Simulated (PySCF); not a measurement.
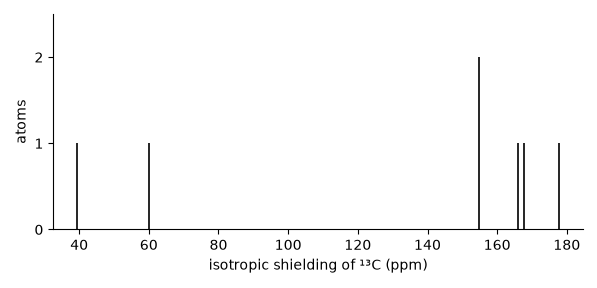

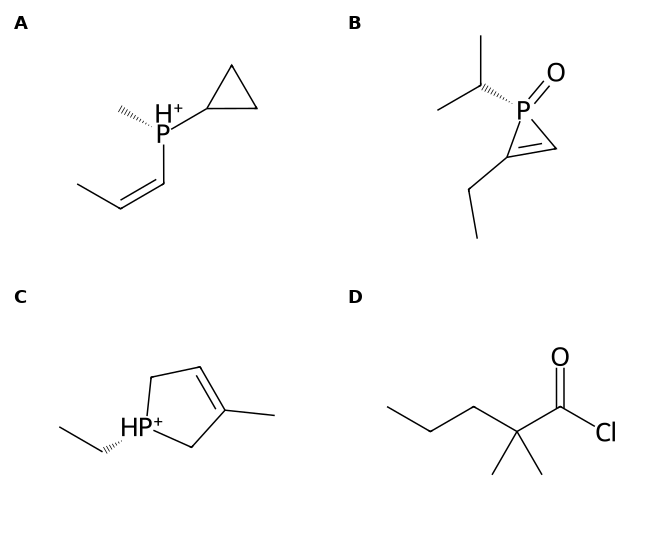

The sticks are computed shieldings of one of the molecules, for one fixed geometry (GFN2-xTB) with near-equal lines merged to their mean. Low shielding means a high chemical shift. Method: GIAO PBE0/pcSseg-1 NMR shielding, non-relativistic, gas phase (PySCF 2.14.0).

Question: Which molecule gives this pattern?

Answer: C, `CC[P@@H+]1CC=C(C)C1`. Its 7 C atoms give lines at 39.4, 60.1, 154.7 (2 atoms), 165.9, 167.7, 177.7 ppm.

The geometry is semi-empirical. Around P such bond lengths and angles can be off by a tenth of an ångström or more and by several degrees, and values that hang on the shape move with them.

Timing: 4 timed runs behind this (PBE0/pcSseg-1 NMR shielding; inputs of 22 atoms) took 99 s to 2.7 min of wall time each, on one thread (processor not recorded).
